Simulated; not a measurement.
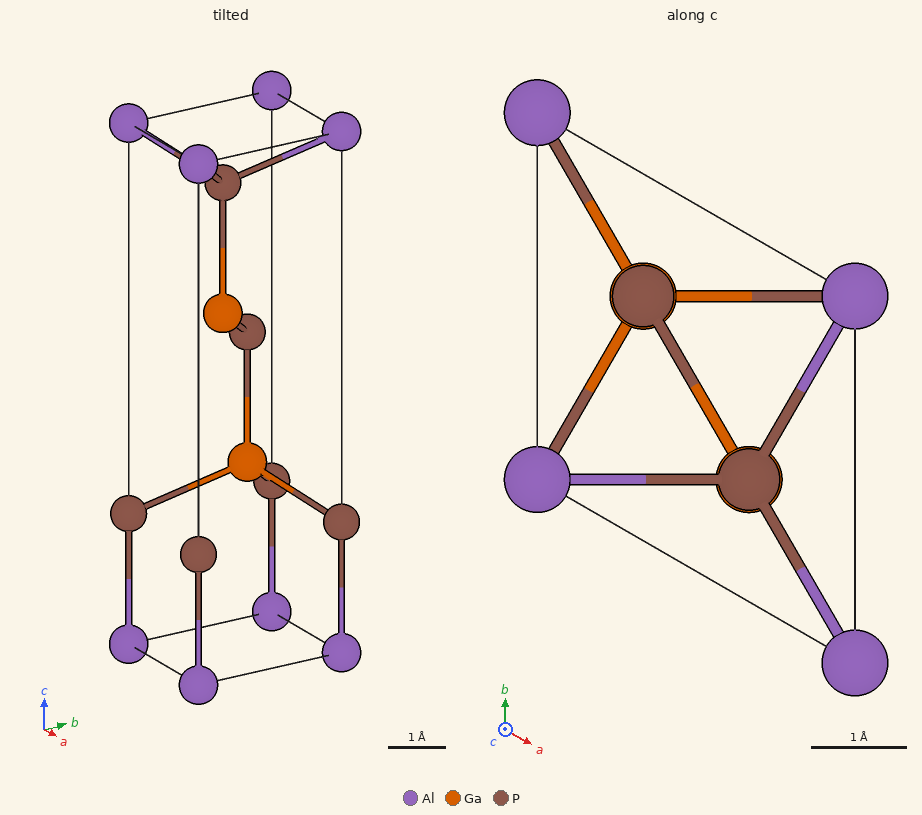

Figure: ball-and-stick view slightly off an axis and along the c axis. The wireframe shows the conventional unit cell.

AlGa₂P₃, space group P3m1 (No. 156), a = 3.861 Å, b = 3.861 Å, c = 9.459 Å, α = 90.00°, β = 90.00°, γ = 120.00°. It goes back to a structure type filled with these elements by a generator (whether the compound takes this form wasn't checked). Earlier steps of the study, as a rule a relaxation of our own, may have changed the cell and positions, so they can lie some per cent off the listed ones. An electronic-structure calculation with the program was run on it.

This one geometry was computed with an electronic-structure code (DFT, plane waves, PAW) at five levels of theory: PBE0, PBE, r2SCAN, PBE with spin-orbit coupling and HSE06. It was relaxed beforehand with r2SCAN.

Q: Which level gives the highest pressure at this volume, and what does that say about its equilibrium volume?

A: Highest: PBE (2.1 GPa) and PBE with spin-orbit coupling (2.1 GPa), which points to the largest equilibrium volume. Lowest, with the smallest volume: PBE0 (0.2 GPa), r2SCAN (0.0 GPa) and HSE06 (0.4 GPa). Levels within 0.5 GPa of each other can't be told apart.

Q: How does the band gap change with the level of theory?

A: PBE with spin-orbit coupling: a gap of 1.57 eV, indirect; PBE: a gap of 1.60 eV, indirect; r2SCAN: a gap of 1.88 eV, indirect; HSE06: a gap of 2.25 eV, indirect; PBE0: a gap of 2.91 eV, indirect.

Q: Collect the results in a table.

A:
| level | cutoff (eV) | k-mesh of the run's cell | gap (eV) | pressure (GPa) |
| --- | --- | --- | --- | --- |
| PBE0 | 420 | 6×6×2 | 2.91 | 0.2 |
| PBE | 420 | 12×12×4 | 1.60 | 2.1 |
| r2SCAN | 500 | 12×12×4 | 1.88 | 0.0 |
| PBE with spin-orbit coupling | 420 | 12×12×4 | 1.57 | 2.1 |
| HSE06 | 420 | 6×6×2 | 2.25 | 0.4 |

Gaps are taken on the k-mesh, the band path or extra points of each run.

Run times: 5 timed runs behind this (inputs of 6 atoms) took 6.4 to 71 s of wall time each (median 27 s), on 4 threads of Intel Xeon Platinum 8581C (Emerald Rapids). For example: PBE band structure, 6.4 s; r2SCAN single point, 9.5 s; HSE06 single point, 64 s; PBE0 single point, 71 s. Launch command: `dft run input.yaml --threads 4 --pin off --max-ram 6451MiB --backend cpu --events-out ev --progress --plain --runs-dir out`. This isn't a like-for-like benchmark. The hosts were shared, and the program was a development build.
